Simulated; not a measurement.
The system is GeCl2 (invented, fluorite type), space group Fm-3m.

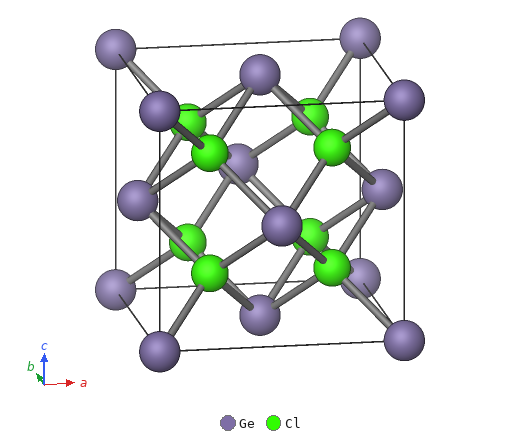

The structure (germanium purple, chlorine green). Some periodic images of atoms are drawn too.

```
Ge Cl
1.0
     0.00000    3.19759    3.19759
     3.19759    0.00000    3.19759
     3.19759    3.19759    0.00000
Ge Cl
1 2
Direct
  0.00000 0.00000 0.00000
  0.25000 0.25000 0.25000
  0.75000 0.75000 0.75000
```

Method: DFT LDA, scalar-relativistic, plane waves, PseudoDojo norm-conserving pseudopotentials. Settings: cutoff 1061.24 eV, 6×6×6 k-mesh, Gaussian occupations, smearing width 0.01 eV, band mesh 16×16×16. Semilocal functionals usually give gaps that are too small, and light masses that are too light along with them. Spin–orbit coupling is left out, which can shift and split bands of the heavier elements. The structure was built on a prototype and is not known to exist; its stability against other structures was not tested.

Q: Predict the electronic bands.

The 28 valence electrons fill 14 bands exactly, which allows a gap. The path shows an indirect gap of 2.24 eV (valence top at L, conduction bottom between Γ and X). The least direct gap is 3.18 eV.

Electronic bands along the path, in eV, zero at the Fermi level of the run; v1 is the highest filled band, c1 the lowest empty one:

| point | v4 | v3 | v2 | v1 | c1 | c2 | c3 | c4 |
| --- | --- | --- | --- | --- | --- | --- | --- | --- |
| Γ | -4.26 | -2.85 | -2.85 | -2.85 | 1.40 | 1.40 | 1.40 | 6.58 |
| X | -2.66 | -1.87 | -1.87 | -1.47 | 1.71 | 4.22 | 4.22 | 6.06 |
| U | -2.87 | -2.34 | -2.07 | -1.60 | 2.86 | 3.57 | 3.72 | 6.15 |
| jump to K | -2.87 | -2.34 | -2.07 | -1.60 | 2.86 | 3.57 | 3.72 | 6.15 |
| Γ | -4.26 | -2.85 | -2.85 | -2.85 | 1.40 | 1.40 | 1.40 | 6.58 |
| L | -4.29 | -3.54 | -3.54 | -1.13 | 3.08 | 3.08 | 3.87 | 7.22 |
| W | -4.13 | -2.02 | -1.73 | -1.64 | 3.26 | 3.33 | 3.33 | 6.65 |
| X | -2.66 | -1.87 | -1.87 | -1.47 | 1.71 | 4.22 | 4.22 | 6.06 |

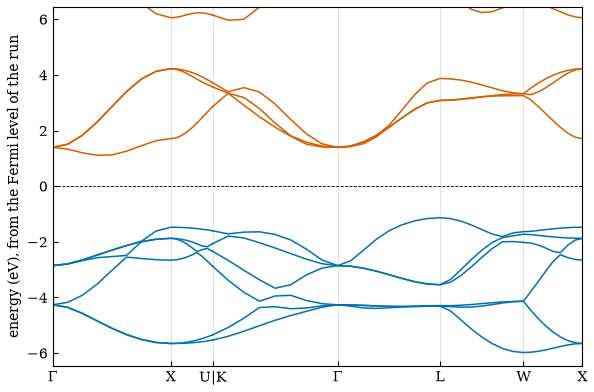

Electronic bands along the path; lines of filled and empty bands in two colours.

Wall times in the study that this comes from, which may hold more runs than are used here (LDA, GeCl2, 3 atoms, k-mesh 6×6×6, cutoff 1061.2 eV), all on 4 threads of Arm Neoverse V1, shared host:

| run | dense mesh | runs | wall time |
| --- | --- | --- | --- |
| SCF | – | 2 | 0.79 to 0.98 s each |
| SCF, dense-mesh levels and bands, from a saved state | 16×16×16 | 1 | 6.8 s |
| SCF and states at listed k-points, from a saved state | – | 3 | 1.5 to 6.5 s each |
| SCF and states at listed k-points | – | 4 | 1.4 to 2.3 s each |
| relaxation of atoms and states at listed k-points | – | 2 | 5.3 to 5.5 s each |
| DFPT phonons | – | 1 | 37 s |

[Launcher and loader lines and one remark on files are left out of these logs.]

[Logs are printed without paths, hosts, clocks, repeated set-up lines and the standing remarks that a program may print on its own settings, such as how far it seeks lower states.]

[Hosts, paths, dates, database ids (printed as entryN), source tags and the programs' standing remarks are cut or masked in the printed files.]
